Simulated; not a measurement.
# YbPd: single-point calculation

The run: single-point calculation of YbPd (Pm-3m, 2 atoms in the cell). Method and program: DFT, PBEsol, plane waves, PAW, no spin polarisation.

The structure was built on a prototype by a generator; it need not be a known phase. Figures and captions count atoms from 1; the log counts them from 0 in places.

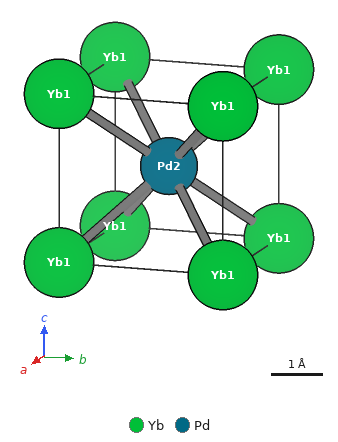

Fig. 1: The input geometry (ball-and-stick view of the cell of the calculation, seen slightly off an axis; atoms are numbered from 1 in the order of the input).

## Input
```yaml
crystal:
  lattice:
    - [3.4470001228, 0.0, 0.0]
    - [0.0, 3.4470001228, 0.0]
    - [0.0, 0.0, 3.4470001228]
  atoms:
    - { symbol: Yb, position: [0.0, 0.0, 0.0] }
    - { symbol: Pd, position: [0.5, 0.5, 0.5] }
basis:
  ecutwfc: 420
  ecutrho_ratio: 4
kpoints:
  mp_grid: { grid: [10, 10, 10] }
hamiltonian:
  xc: pbesol
scf:
  occupations: { method: gaussian, width: 0.05 }
  mixing: { preconditioner: ldos }
output:
  forces: true
  stress: true
```

Run on 4 threads of Arm Neoverse V2, 24 GiB of memory available, shared host.

Command:
```bash
dft run input.yaml --threads 4 --pin off --max-ram 9216MiB --backend cpu --events-out ev --progress --plain --runs-dir out
```

## Output
```
Engine: dft, aarch64-unknown-linux-gnu
Pseudopotentials: kind: paw
Pseudopotential: Yb, paw, valence charge 24, recommended cutoff 420 eV (normal), Yb.paw
Pseudopotential: Pd, paw, valence charge 18, recommended cutoff 420 eV (normal), Pd.paw
Functional definition: PBEsol
  exchange = pbesol_x
  correlation = pbesol_c
Crystal: 2 atoms, lattice volume = 40.957 Å³
Basis set: ecut = 420 eV, 799 PW (Γ), exchange–correlation on 48×48×48 points (8 copies of the dense FFT grid, shifted against one another)
Bands: 25, of which v1, the nominal top of the filled ones, is band 21 counted from 1 (20 counted from 0)
Symmetry: 48 space group operations
Space group: Pm-3m (ITA 221), of the structure as read, at distance tolerance 3.4e-5 Å
k-points: 56 of 1000
Non-local potential: Yb, projectors of the file, l = 0: 3, l = 1: 2, l = 2: 2, l = 3: 3
Non-local potential: Pd, projectors of the file, l = 0: 2, l = 1: 2, l = 2: 2, l = 3: 1
PAW form: soft (Blöchl's): semilocal exchange-correlation on the pseudo side does not see the compensation charge
PAW frozen core: Yb, regenerated for the run's functional, and the local potential with it (the file was generated under x = pbe(κ = 0.804, μ = 0.2195149727645171), c = pbe(β = 0.06672455060314922))
PAW frozen core: Pd, regenerated for the run's functional, and the local potential with it (the file was generated under x = pbe(κ = 0.804, μ = 0.2195149727645171), c = pbe(β = 0.06672455060314922))
PAW one-centre angular grid: Yb, 590 points (default); XC on 64 Gauss nodes
PAW one-centre angular grid: Pd, 590 points (default); XC on 64 Gauss nodes
Initial density: superposition of atomic densities (neutral atoms: chi_scale 0, normalization atom), corrected by the library's trained network
Initial wavefunctions: pseudopotential atomic-orbital guess
Functional: x = pbesol(κ = 0.804, μ = 0.12345679012345678), c = pbesol(β = 0.046)
SCF iter   1: F=—  HF=-20584.675808 eV  |F-HF|=—  |Δ(HF+E_count)|=         —  Δρ=3.07e-2  dr2=4.62e-1  ethr=1.77e-3  ⟨swp⟩=5.7  Hψ=6195  notcnv=0
SCF iter   2: F=—  HF=-20584.643539 eV  |F-HF|=—  |Δ(HF+E_count)|=   3.23e-2  Δρ=1.04e-2  dr2=2.84e-2  ethr=1.10e-3  ⟨swp⟩=2.3  Hψ=2784  notcnv=0
SCF iter   3: F=—  HF=-20584.647472 eV  |F-HF|=—  |Δ(HF+E_count)|=   3.93e-3  Δρ=1.84e-2  dr2=1.34e-1  ethr=6.76e-5  ⟨swp⟩=2.5  Hψ=2620  notcnv=0
SCF iter   4: F=—  HF=-20584.640463 eV  |F-HF|=—  |Δ(HF+E_count)|=   7.01e-3  Δρ=8.41e-3  dr2=3.47e-2  ethr=6.76e-5  ⟨swp⟩=2.8  Hψ=2741  notcnv=0
SCF iter   5: F=—  HF=-20584.637354 eV  |F-HF|=—  |Δ(HF+E_count)|=   3.11e-3  Δρ=1.27e-3  dr2=4.97e-4  ethr=6.76e-5  ⟨swp⟩=2.0  Hψ=1949  notcnv=0
SCF iter   6: F=—  HF=-20584.637450 eV  |F-HF|=—  |Δ(HF+E_count)|=   9.61e-5  Δρ=1.39e-3  dr2=7.83e-4  ethr=1.18e-6  ⟨swp⟩=2.2  Hψ=2071  notcnv=0
SCF iter   7: F=—  HF=-20584.637384 eV  |F-HF|=—  |Δ(HF+E_count)|=   6.62e-5  Δρ=1.70e-4  dr2=1.31e-5  ethr=1.18e-6  ⟨swp⟩=1.5  Hψ=1562  notcnv=0
SCF iter   8: F=—  HF=-20584.637410 eV  |F-HF|=—  |Δ(HF+E_count)|=   2.65e-5  Δρ=1.40e-5  dr2=3.76e-8  ethr=2.38e-10  ⟨swp⟩=5.6  Hψ=8442  notcnv=0
SCF iter   9: F=—  HF=-20584.637410 eV  |F-HF|=—  |Δ(HF+E_count)|=   2.54e-8  Δρ=1.80e-5  dr2=1.07e-7  ethr=8.96e-11  ⟨swp⟩=5.0  Hψ=5998  notcnv=0
SCF iter  10: F=-20584.637410 eV  HF=-20584.637410 eV  |F-HF|=2.93e-9  |Δ(HF+E_count)|=   1.81e-8  Δρ=2.87e-6  dr2=2.67e-9  ethr=8.96e-11  ⟨swp⟩=3.1  Hψ=5911  notcnv=0
SCF 1 converged in 10 iterations: F = -20584.637410 eV  dr2 = 2.67e-9
  greatest PAW one-centre occupation: 0.999 electrons in one spin orbital (limit 2), on the Pd atom at site 1 (counted from 0), in its partial waves of l = 0
```

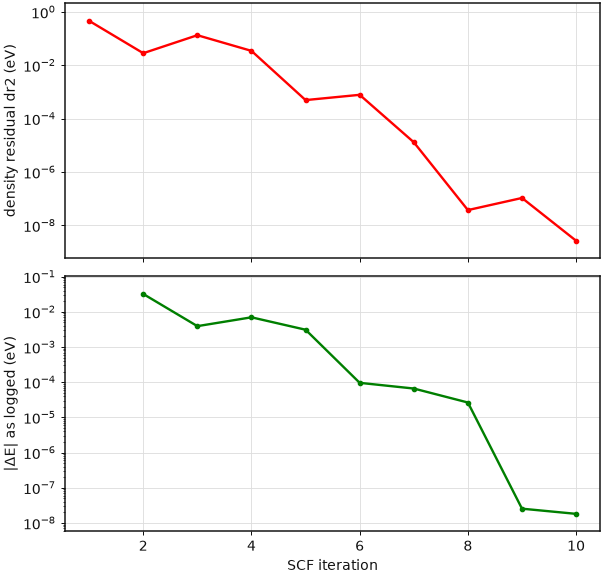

Fig. 2: Convergence of the self-consistent field: density residual dr2 and size of the energy change against the SCF iteration. The residual falls unevenly and jumps up by a factor of two or more 2 times on the way down.

```
SCF converged after 10 iterations
Free energy (F): -20584.637410 eV
Harris-Foulkes:  -20584.637410 eV  (|F-HF|=2.93e-9)
Internal energy: -20584.629266 eV  (E = F + TS)
E sigma→0 (E₀):  -20584.633338 eV
Entropy (-TS):   -0.008144 eV (-4.072 meV/atom)
Fermi energy:    16.511562 eV
--- Per-component energies (eV) ---
  E_band       = -53.893280
  E_kinetic    = 877.459212
  E_local      = -7323.467685  (includes V_loc(G=0)·N_el)
  E_nonlocal   = 762.930429
  E_hartree    = 3127.779241
  E_xc         = -333.169909
  E_vxc        = -418.416075  (∫ρ·V_xc dr)
  E_paw        = -10916.683080  (= ΣΔE_a)
  E_vpaw       = -207.953607  (= ΣTr[D̂ρ^β])
  E_aug_tail   = 0.000192  (compensation charges beyond the density's cutoff)
  E_ewald      = -6780.909385
  E_core_change = 1.431718  (= ΣΔE_core)
  E_smearing   = -0.008144  (= −TS)
  E_closure    = 0.000000  (closes the sum)
  Σ components = -20584.637410   (vs F -20584.637410, Δ=0.00e0)
--- Forces (eV/Å), atoms counted from 1 ---
  atom   1  Yb    -0.00000000     0.00000000    -0.00000000
  atom   2  Pd     0.00000000     0.00000000     0.00000000
  max |Σ_I F_I| component: 1.26e-29 eV/Å
--- Stress (GPa, compression-positive) ---
       -1.342794       0.000000       0.000000
        0.000000      -1.342794       0.000000
        0.000000       0.000000      -1.342794
  P = ⅓ Tr σ = -1.3428 GPa (-13.428 kbar)
```

## Key numbers

| quantity | value |
| --- | --- |
| outcome | converged |
| space group (tolerance 0.01 Å) | Pm-3m (221) |
| electrons treated | 42 |
| free energy | −20584.6374 eV |
| Fermi energy | 16.512 eV |
| pressure | −1.34 GPa |
| largest force (length of the vector) | under 0.001 eV/Å |
| wall time | 1.3 s (CPU time 4.2 s) |
| peak memory | 0.36 GiB |

## Notes

Settings chosen away from the usual ones: scf.mixing.preconditioner = "ldos", hamiltonian.xc = "pbesol".
